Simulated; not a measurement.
Ge₂H₆O: several calculations on one system

## 1. Relaxation

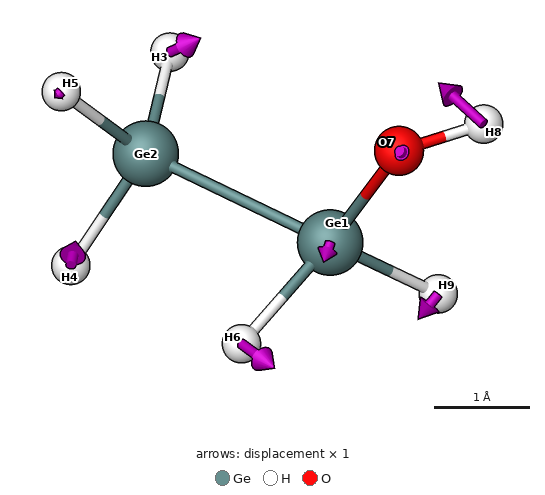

A relaxation of Ge₂H₆O. The starting structure is drawn; purple arrows show the displacements, at their true length. The two geometries are superimposed by the best rigid fit.

Style: ball-and-stick. Shown at a tilt.

The run was meant to prepare an end point of a later path (reaction) calculation, from a guessed geometry; whether the relaxed structure still is that end point isn't judged here.

Method: RKS PBE-D4/def2-SVP.

The input:
```yaml
crystal:
  periodic: [false, false, false]
  atoms:
    - { symbol: Ge, position_ang: [0.234029, -0.034146, 0.013859] }
    - { symbol: Ge, position_ang: [1.058735, -0.005954, 2.259962] }
    - { symbol: H, position_ang: [0.044129, -0.400574, 3.372951] }
    - { symbol: H, position_ang: [2.252738, -1.000976, 2.323971] }
    - { symbol: H, position_ang: [1.582624, 1.418733, 2.58409] }
    - { symbol: H, position_ang: [1.701858, 0.096514, -0.448297] }
    - { symbol: O, position_ang: [-0.664028, 1.43923, -0.52184] }
    - { symbol: H, position_ang: [-1.586238, 1.179454, -0.704051] }
    - { symbol: H, position_ang: [-0.521548, -1.29918, -0.479946] }
basis:
  gaussian: { orbitals: def2-SVP }
hamiltonian:
  xc: pbe
  dispersion: d4
relax:
  f_tol: 0.03
  max_steps: 50
output:
  orbitals: {}
```

Run as
```bash
dft run input.yaml --threads 4 --pin off --max-ram 5120MiB --backend cpu --events-out ev --progress --plain --runs-dir out
```

> Which element moves most?

Hydrogen: up to 0.74 Å, against 0.25 Å for germanium.

> What did the optimiser do to the structure, and how much energy did it gain?

Over 9 accepted moves (12 points after the start) the energy falls by 0.281 eV. The largest force component goes from 0.89 to 0.0088 eV/Å. The line search rejected the trial steps at points 5, 8, 11 of the run, counted from 0. The forces were under the threshold at step 9 (counted from 0), but the run went on from there. The largest move after the best rigid fit is that of H8, 0.74 Å. By element the largest moves are H 0.74 Å, Ge 0.25 Å, O 0.17 Å. Some distances before and after: Ge1–Ge2 2.393 → 2.445 Å, Ge1–H9 1.554 → 1.562 Å, Ge1–O7 1.807 → 1.811 Å, Ge1–H6 1.544 → 1.549 Å. Bond angles that change, for instance: Ge2–Ge1–H6 87.3° → 112.3°, Ge2–Ge1–H9 118.4° → 111.0°, Ge1–Ge2–H3 116.3° → 109.9°. Among other motions, groups turn about Ge1–O7 by about 45°. The run took 12 s on 4 threads of AMD EPYC 7B13 (Zen 3), on a shared host, peak memory 0.19 GiB.

## 2. Relaxation

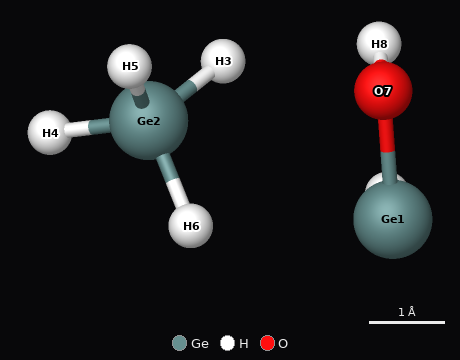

This is the input geometry for a relaxation of Ge$_{2}$H$_{6}$O. Style: ball-and-stick. Shown at a tilt.

The run was meant to prepare an end point of a later path (reaction) calculation, from a guessed geometry; whether the relaxed structure still is that end point isn't judged here.

Method: RKS PBE-D4/def2-SVP.

Input file:
```yaml
crystal:
  periodic: [false, false, false]
  atoms:
    - { symbol: Ge, position_ang: [-0.040817, 0.058045, -1.301583] }
    - { symbol: Ge, position_ang: [1.388894, 0.046004, 2.006941] }
    - { symbol: H, position_ang: [-0.099028, -0.342154, 2.152617] }
    - { symbol: H, position_ang: [2.22028, -0.732946, 3.055421] }
    - { symbol: H, position_ang: [1.572325, 1.564846, 2.208822] }
    - { symbol: H, position_ang: [1.903117, -0.342713, 0.594679] }
    - { symbol: O, position_ang: [-0.791434, 1.356662, -0.266332] }
    - { symbol: H, position_ang: [-1.358397, 0.989269, 0.438065] }
    - { symbol: H, position_ang: [-0.692641, -1.203913, -0.48793] }
basis:
  gaussian: { orbitals: def2-SVP }
hamiltonian:
  xc: pbe
  dispersion: d4
relax:
  f_tol: 0.03
  max_steps: 50
```

Launched with:
```bash
dft run input.yaml --threads 4 --pin off --max-ram 5120MiB --backend cpu --events-out ev --progress --plain --runs-dir out
```

### Where does the relaxation end?

The atom that moves furthest after the best rigid fit is H6 (0.35 Å). By element the largest moves are H 0.35 Å, Ge 0.31 Å, O 0.07 Å. Near-neighbour distances that change, for instance: Ge1–H6 2.745 → 2.147 Å, Ge1–Ge2 3.604 → 3.349 Å, Ge2–H6 1.552 → 1.583 Å, Ge1–O7 1.823 → 1.832 Å. Bond angles that change, for instance: H5–Ge2–H6 109.0° → 106.2°. Over 7 geometry steps the energy falls by 5.71 kJ/mol. Largest force component: 0.18 eV/Å at the start, 0.014 eV/Å at the end.

History of the run:

```csv
step,"E − E(0), kJ/mol","largest force component, eV/Å"
0,0.00,0.1816
1,-1.32,0.1527
2,-2.41,0.6189
3,-4.27,0.4532
4,-5.35,0.1622
5,-5.63,0.0826
6,-5.69,0.0489
7,-5.71,0.0142
```

The structure at the end:

```xyz
9

Ge    0.2114    0.0382   -1.1247
Ge    1.3278    0.0554    2.0332
H    -0.1283   -0.3002    2.4005
H     2.3233   -0.7939    2.8637
H     1.5978    1.5657    2.1949
H     1.5741   -0.2748    0.5050
O    -0.7280    1.3487   -0.2543
H    -1.4384    0.9796    0.3036
H    -0.6375   -1.2256   -0.5212
```

After the run, drawn alike:

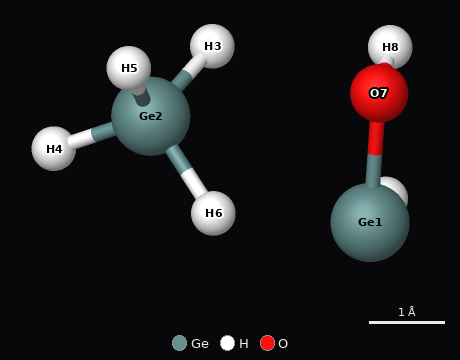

Limits of the set-up: the start holds two separate molecules, 2.5 Å apart at their closest, whose relative position is a soft coordinate.

## 3. Path

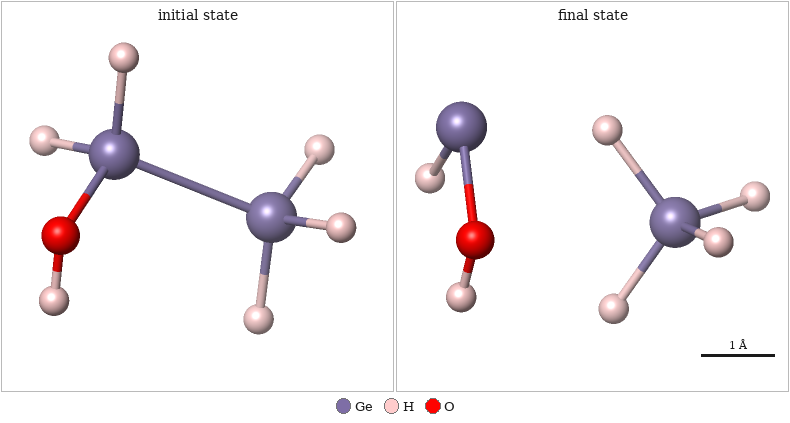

The two relaxed end points of a path for Ge₂H₆O. Style: ball-and-stick. Shown at a tilt.

Computed with RKS PBE-D4/def2-SVP.

Set-up: 5 movable images; climbing image; force threshold 0.05 eV/Å; iteration limit 60.

Start:
```xyz
9

Ge    0.4337   -0.0626   -0.1282
Ge    1.0228    0.0274    2.2430
H    -0.2555   -0.1282    3.1121
H     2.0084   -1.1105    2.6242
H     1.6770    1.3906    2.5873
H     1.6456    0.2353   -1.0455
O    -0.7220    1.2741   -0.5266
H    -1.5193    1.2137    0.0318
H    -0.1884   -1.4467   -0.4974
```

End:
```xyz
9

Ge    0.2675    0.1078   -1.1333
Ge    1.2982    0.0206    2.0525
H    -0.1659   -0.3519    2.3678
H     2.2743   -0.8535    2.8802
H     1.5576    1.5253    2.2727
H     1.5870   -0.2565    0.5211
O    -0.7003    1.3849   -0.2446
H    -1.4240    0.9948    0.2809
H    -0.5922   -1.1784   -0.5965
```

### What barrier does the band find between them, and by what path?

The highest point, image 3, lies 1.72 eV above the start and 0.70 eV above the end; the end is at +1.02 eV relative to the start. Breaking: Ge1–Ge2 (2.44 → 2.71 at the top → 3.35 Å), Ge1–H6 (1.55 → 1.57 at the top → 2.15 Å). Forming: Ge2–H6 (3.35 → 2.36 at the top → 1.58 Å). The band is converged. At the top, the vibrational analysis gives one imaginary mode (680i cm⁻¹), as a transition state must have.

Energies of the converged images:

```tsv
image	path (Å)	E (eV)
0	0.00	0.000
1	0.56	0.077
2	1.13	0.852
3	1.69	1.722
4	2.49	1.157
5	3.29	1.025
6	4.09	1.018
```

The geometry at the top of the path:

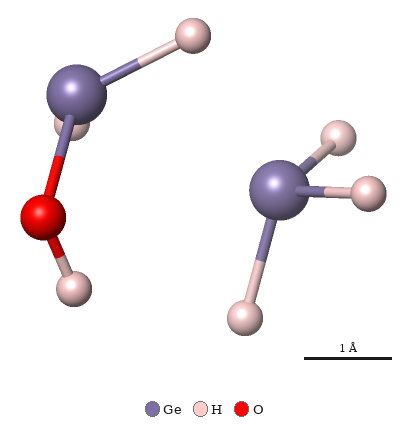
